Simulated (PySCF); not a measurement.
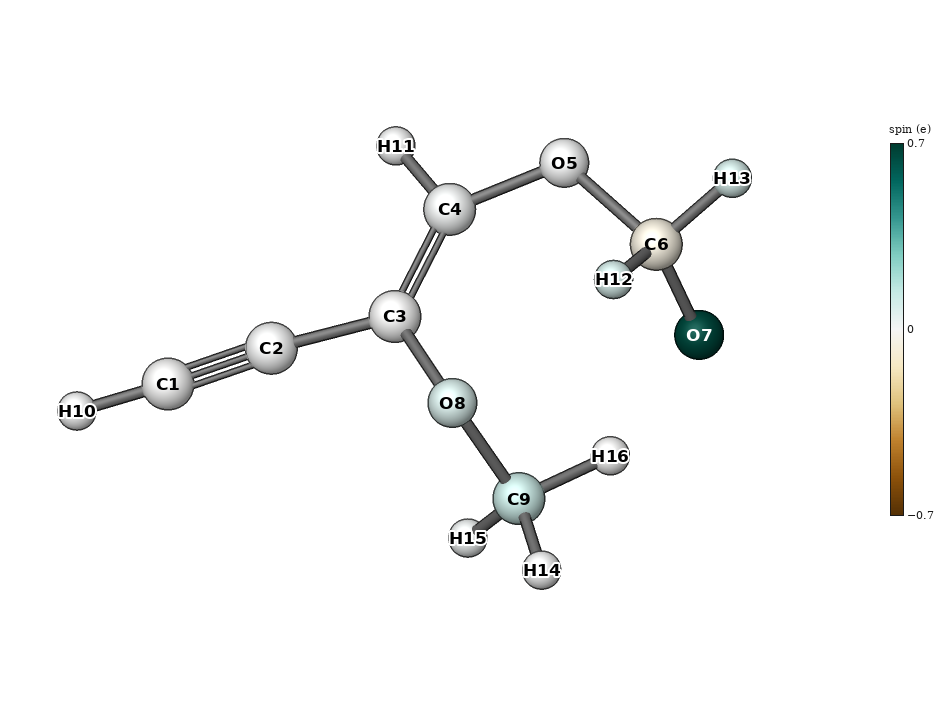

Atoms are coloured by their Mulliken spin populations. Charge 0, doublet. The geometry was computed by an optimisation with GFN2-xTB. No frequency run is at hand to confirm it as a minimum. Level of theory: UKS B3LYP, pcH-1 on C H O, non-relativistic (PySCF 2.14.0).

List the Mulliken spin populations.

```json
{"atom": "C1", "value (e)": "0.00"}
{"atom": "C2", "value (e)": "0.01"}
{"atom": "C3", "value (e)": "−0.01"}
{"atom": "C4", "value (e)": "0.01"}
{"atom": "O5", "value (e)": "0.00"}
{"atom": "C6", "value (e)": "−0.06"}
{"atom": "O7", "value (e)": "0.67"}
{"atom": "O8", "value (e)": "0.08"}
{"atom": "C9", "value (e)": "0.12"}
{"atom": "H10", "value (e)": "0.00"}
{"atom": "H11", "value (e)": "0.00"}
{"atom": "H12", "value (e)": "0.09"}
{"atom": "H13", "value (e)": "0.09"}
{"atom": "H14", "value (e)": "0.00"}
{"atom": "H15", "value (e)": "0.01"}
{"atom": "H16", "value (e)": "0.00"}
```

Mulliken values depend strongly on the basis set.

The PySCF run behind this (16 atoms in its input) took 89 s of wall time on one thread of Arm Neoverse V2, with a peak memory of 0.98 GiB. The host was shared, so the time is rough.
